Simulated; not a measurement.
## Electronic structure of NH3···COS (SMILES N.O=C=S) in real space

```yaml
atoms:
  - { symbol: N, position_ang: [-0.0030, -0.0305, -1.2074] }
  - { symbol: H, position_ang: [-0.8883, 0.1923, -1.6454] }
  - { symbol: H, position_ang: [0.6493, 0.7005, -1.4634] }
  - { symbol: H, position_ang: [0.3290, -0.8890, -1.6292] }
  - { symbol: O, position_ang: [0.7815, 0.9854, 1.7667] }
  - { symbol: C, position_ang: [0.0549, 0.1097, 1.9442] }
  - { symbol: S, position_ang: [-0.9234, -1.0682, 2.2345] }
```

Geometry: PBE0-D4/def2-TZVP.

These are results of RKS PBE0-D4/def2-TZVPPD, not measurements.

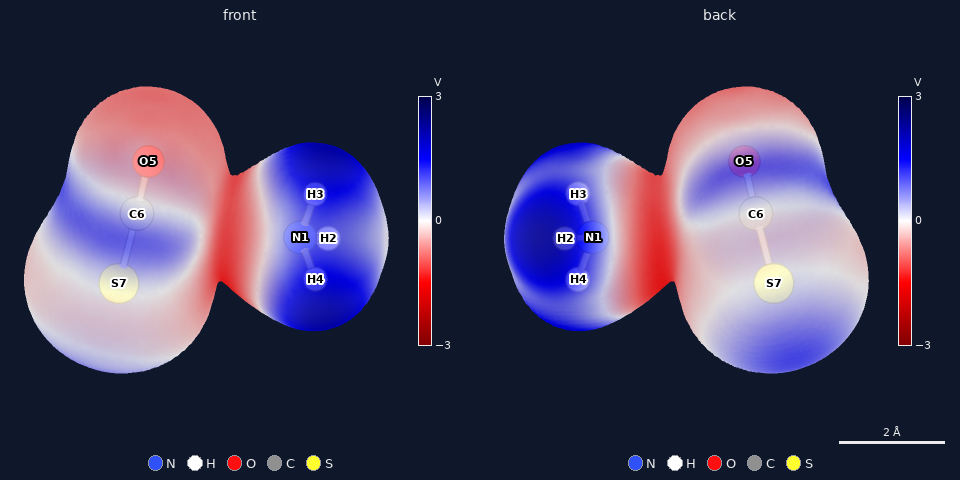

Figure 1. The electrostatic potential painted on the density surface at 0.004 e/bohr³, seen from the front and from behind; red is negative and blue positive.

> Where is the surface potential most negative and most positive?

The most negative region (about −1.4 V) lies over N1, the most positive (about +2.2 V) over H2, H3 and H4. N1 is a likely acceptor of a hydrogen bond.

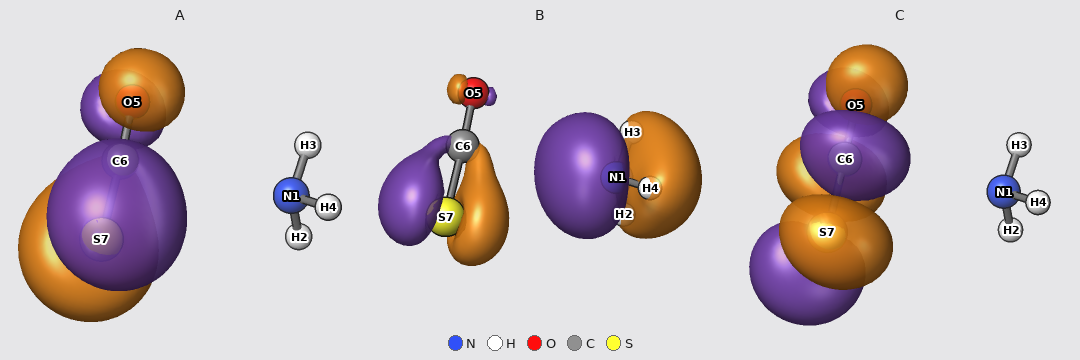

Figure 2. Three frontier orbitals at ±0.1 Å⁻³ᐟ² (orange and purple are the two phases), in no order.

> Order the three orbitals by energy and name them.

A is the HOMO−1 (−8.26 eV). Its weight (Hirshfeld) is mainly on S7 (about 70 %), O5 (about 20 %) and C6 (about 15 %); largely a lone pair of S7. B is the HOMO (−7.79 eV). It lies mainly on N1 (about 65 %) and S7 (about 10 %); largely a lone pair of N1. C is the LUMO (−0.52 eV). By Hirshfeld shares it lies mainly on S7 (about 40 %), C6 (about 35 %) and O5 (about 25 %); π-antibonding (π*) across S7–C6.

> What is the HOMO–LUMO gap?

7.27 eV between the orbital energies.

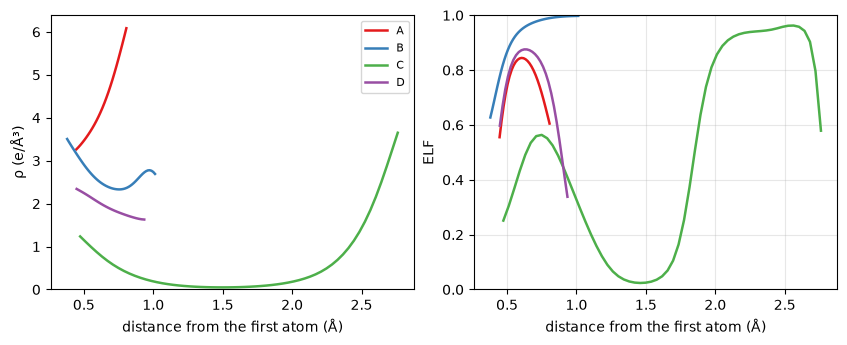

Figure 3. Total electron density and ELF along straight lines between neighbouring atoms. The curves leave out the atomic cores.

> Which curve belongs to which contact (C–N, C–O, C–S and N–H)? The first atom named is at distance zero.

Curve A: C–O (1.15 Å): ρ is about 3.8 e/Å³ halfway; the ELF peaks at about 0.85 between the atoms (a multiple bond). Curve B: N–H (1.01 Å): ρ at the midpoint is about 2.9 e/Å³; the ELF climbs to about 1 towards the hydrogen, as it does in any bond to H: an ordinary covalent bond to hydrogen. Curve C: C6···N1 (3.16 Å): the density falls to about 0.05 e/Å³ on the way; the ELF dips to about 0 between them: a non-bonded, intermolecular contact. Curve D: C–S (1.56 Å): ρ at the midpoint is about 1.8 e/Å³; the ELF peaks at about 0.90 between the atoms (a covalent bond).

Run time: the PBE0-D4/def2-TZVPPD run behind this (7 atoms in its input) took 0.9 s on 4 threads of Intel Xeon 6975P-C. The command was `dft run in.yaml --threads 4 --pin off --events-out ev --progress --plain --max-ram 9574MiB`. The host was shared with other jobs. The program was a development build.
